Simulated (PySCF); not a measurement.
**Run report: PO2 (charge +1), NMR shielding calculation**

The run: NMR shielding calculation of PO2, charge +1. Method and program: GIAO PBE0/pcSseg-1 NMR shielding, non-relativistic, gas phase (PySCF 2.14.0).

The geometry comes from this level: GFN2-xTB. Figures and captions count atoms from 1; the log counts them from 0 in places.

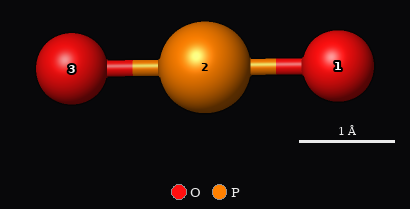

**Figure 1.** The structure (ball-and-stick view, seen on its broad side; atoms are numbered from 1 in the order of the input). Bond lengths as drawn: O–P 1.41 Å.

**The input**
```
{"job": {"kind": "nmr", "xc": "PBE0", "basis": "pcSseg-1"}, "charge": 1, "multiplicity": 1}
O     -1.366093     0.393676    -0.006140
P      0.003832     0.069789    -0.004167
O      1.373743    -0.254111    -0.002247
```

The first line tells a small driver script what to run in PySCF; the rest is the geometry in Å.

Command:
```bash
OMP_NUM_THREADS=1 python <driver script> task.json out
```

**Output**
```
coarse grid: 3800 points
cycle   1  E = -490.7969267593  dE =  1.258e+00  |g| = 1.012e+00  |ddm| = 2.190e+00
cycle   2  E = -490.0325604613  dE =  7.644e-01  |g| = 2.228e+00  |ddm| = 2.284e+00
cycle   3  E = -491.0205336983  dE = -9.880e-01  |g| = 4.405e-02  |ddm| = 1.490e+00
cycle   4  E = -491.0207825633  dE = -2.489e-04  |g| = 2.385e-02  |ddm| = 4.894e-02
cycle   5  E = -491.0208668012  dE = -8.424e-05  |g| = 3.749e-03  |ddm| = 1.154e-02
cycle   6  E = -491.0208697680  dE = -2.967e-06  |g| = 3.463e-04  |ddm| = 3.518e-03
final grid: 34344 points
cycle   7  E = -491.0604772824  dE =  3.024e-06  |g| = 9.582e-03  |ddm| = 9.477e-03
cycle   8  E = -491.0604244758  dE =  5.281e-05  |g| = 1.943e-02  |ddm| = 1.518e-02
cycle   9  E = -491.0604925169  dE = -6.804e-05  |g| = 1.219e-03  |ddm| = 1.149e-02
cycle  10  E = -491.0604926573  dE = -1.404e-07  |g| = 8.742e-04  |ddm| = 1.043e-03
cycle  11  E = -491.0604928074  dE = -1.501e-07  |g| = 4.646e-05  |ddm| = 4.634e-04
cycle  12  E = -491.0604928078  dE = -4.344e-10  |g| = 2.954e-06  |ddm| = 3.271e-05
```

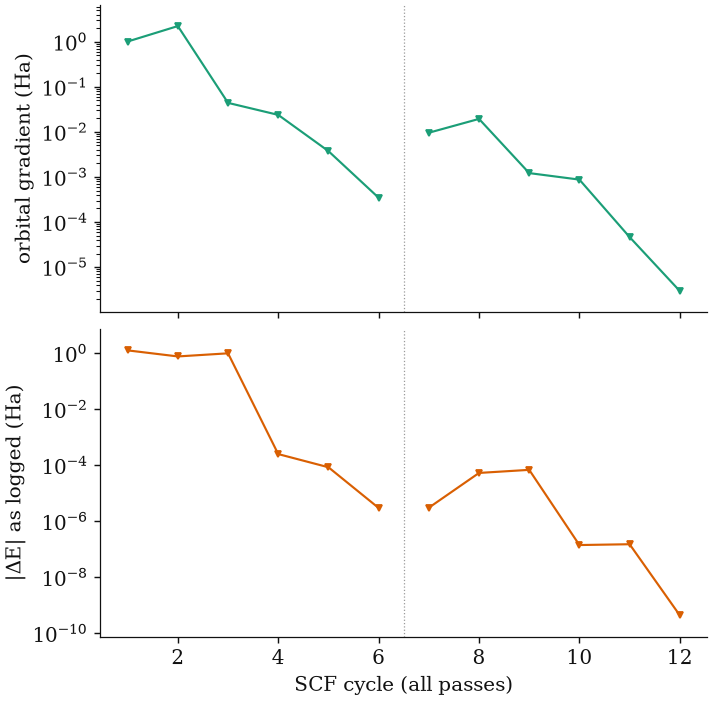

**Figure 2.** Convergence of the self-consistent field: orbital gradient and size of the energy change against the SCF cycle. The dotted line marks the change from a coarse to the final integration grid. The first 6 cycles use a coarse grid, the final grid takes over at cycle 7, and the field converges after 12 cycles in all.

```
converged SCF energy = -491.0604928078

GIAO shielding tensors (ppm)
atom      isotropic    diamagn.    paramagn.     s11        s22        s33       span
  0 O      122.314     389.705    -267.391    -24.117    -24.115    415.174    439.291
  1 P      235.335     969.525    -734.190   -130.592   -130.588    967.184   1097.777
  2 O      122.315     389.705    -267.390    -24.115    -24.113    415.174    439.289
```

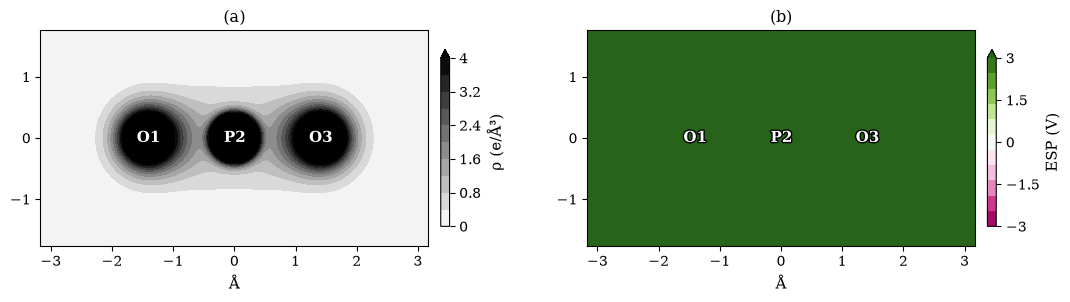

**Figure 3.** (a) electron density; (b) molecular electrostatic potential on a plane that holds the molecular axis. Atoms in the plane: O and P. P–O (1.41 Å): ρ is about 2 e/Å³ halfway. The potential has no marked negative region in this plane.

**Results in brief**

- outcome: converged
- total energy: −491.060493 hartree
- HOMO: −19.61 eV
- LUMO: −12.42 eV
- isotropic shielding, O: 122.3 ppm
- isotropic shielding, P: 235.3 ppm
- hardware: 1 CPU thread, shared host
- wall time: 2.7 s
- peak memory: 0.27 GiB

Hardware: one thread of Arm Neoverse V1. The machine was shared with other jobs.
